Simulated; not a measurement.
# RbTbS2: what the fields show

```yaml
crystal:
  lattice:
    - [4.15622, 0.00000, 0.00000]
    - [-2.07811, 3.59939, 0.00000]
    - [0.00000, 0.00000, 23.37977]
  atoms:
    - { symbol: Rb, position: [0.33333, 0.66667, 0.16667] }
    - { symbol: Rb, position: [0.00000, 0.00000, 0.50000] }
    - { symbol: Rb, position: [0.66667, 0.33333, 0.83333] }
    - { symbol: Tb, position: [0.00000, 0.00000, 0.00000] }
    - { symbol: Tb, position: [0.66667, 0.33333, 0.33333] }
    - { symbol: Tb, position: [0.33333, 0.66667, 0.66667] }
    - { symbol: S, position: [0.00000, 0.00000, 0.27022] }
    - { symbol: S, position: [0.66667, 0.33333, 0.60355] }
    - { symbol: S, position: [0.33333, 0.66667, 0.93688] }
    - { symbol: S, position: [0.66667, 0.33333, 0.06312] }
    - { symbol: S, position: [0.33333, 0.66667, 0.39645] }
    - { symbol: S, position: [0.00000, 0.00000, 0.72978] }
```

Space group R-3m; started from the NaFeO2 prototype; changed on purpose from its base cell (volume × 1.040); the SCF solution may not be the lowest one; Hubbard U of 6 eV on Tb f only; spin-polarised.

Level of theory: DFT PBE+U, scalar-relativistic, plane waves, PAW.

The density is the valence pseudo-density of a PAW calculation; it isn't the true density close to the nuclei.

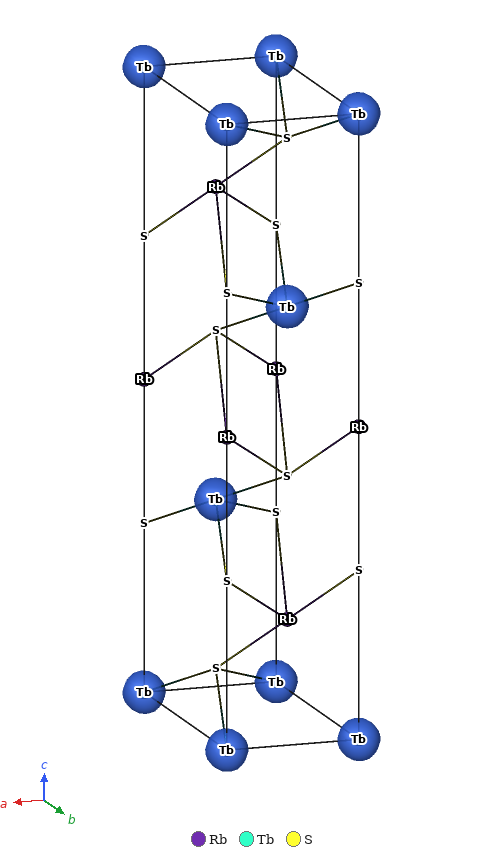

Figure 1. Isosurface of the spin density (up minus down) at +1 e/Å³ (blue), seen at an oblique angle. Sticks mark near contacts.

Q: Where is the spin, and how is it ordered?

A: The spin density sits on Tb: +6.0 μB (×3) in one cell of 12 atoms: parallel moments, as they must be, since the calculation's own cell holds one magnetic site. The cell of the calculation (4 atoms) carries 6.0 μB of net spin moment.

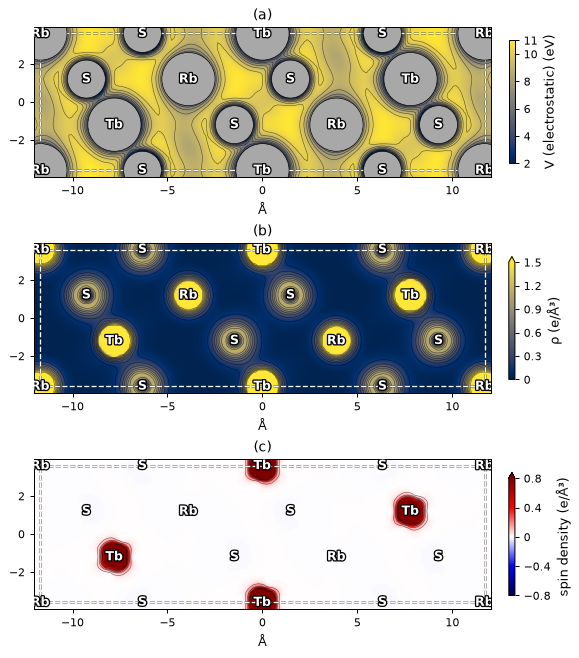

Figure 2. (a) electrostatic potential energy of an electron; (b) valence charge density (pseudo); (c) spin density on the (110) plane of the conventional cell. Grey discs cover the atomic cores in the potential map.

Q: Describe what can be read from this map.

A:
- The section cuts through Rb, Tb and S sites.
- Tb–S (2.82 Å): ρ is about 0.28 e/Å³ halfway.
- Rb–S (3.41 Å): ρ is about 0.08 e/Å³ halfway.
- Between the atoms the lowest density in this plane is 0.007 e/Å³.
- Outside the cores the potential energy rises away from the atoms and is highest about 2.4 Å from the nearest atoms; its zero is arbitrary.

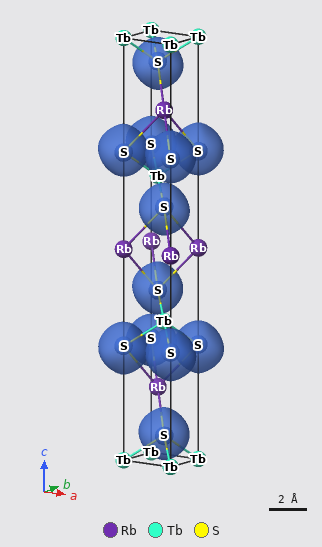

Figure 3. Isosurface of the ELF at 0.65 (blue), seen slightly off an axis. Only the valence region is drawn (cores and ρ < 0.01 e/Å³ removed). Sticks mark near contacts.

Q: What do the ELF domains correspond to?

A: At this value the surface marks out six regions wrapped around S (the valence shell of each), counted in one cell of 12 atoms. Regions shared between cells count once. Along the contacts the grid gives the following. Tb–S (2.82 Å): the ELF peaks at about 0.85 in the valence shell of S, 0.8 Å from its nucleus, and drops to about 0.15 between the two atoms: no shared electron pair shows on this line. Rb–S (3.41 Å): the ELF peaks at about 0.85 in the valence shell of S, 0.9 Å from its nucleus, and drops to about 0.05 between the two atoms (a largely ionic contact).

The PBE+U fixed-volume relaxation behind this (4 atoms in its input) needed 50 s of wall time on 2 threads of Arm Neoverse V1, with a peak memory of 0.54 GiB. Launch command: `dft run input.yaml --threads 2 --pin off --max-ram 2662MiB --backend cpu --events-out ev --progress --plain --runs-dir out`. The host was shared, and the program was a development build.
